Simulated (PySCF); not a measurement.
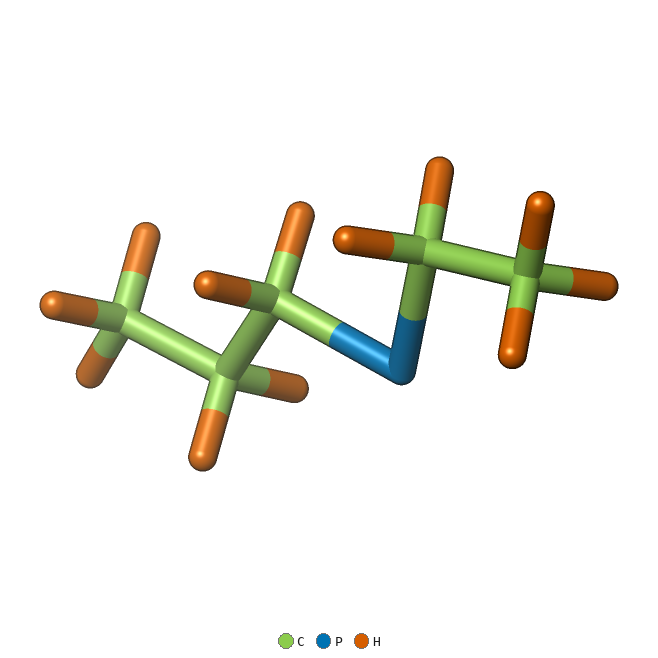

The species has charge −1 and is a spin singlet. Computed geometry: GFN2-xTB optimisation. No frequency run is at hand to confirm it as a minimum. Properties computed with ωB97X-D/def2-SVPD, gas phase (PySCF 2.14.0).

Predict the main results.

The species is C5H12P(-) (`CCC[P-]CC`).
- HOMO energy (Kohn–Sham orbital): −0.36 eV
- mean static polarisability: 110.6 bohr³

The geometry is semi-empirical. Around P such bond lengths and angles can be off by a tenth of an ångström or more and by several degrees, and values that hang on the shape move with them.

Timing: the TDDFT wB97X-D/def2-SVPD run behind this (18 atoms in its input) needed 40 s (wall time) on one thread of Arm Neoverse V1, with a peak memory of 0.91 GiB. The host was shared, so the time is rough.
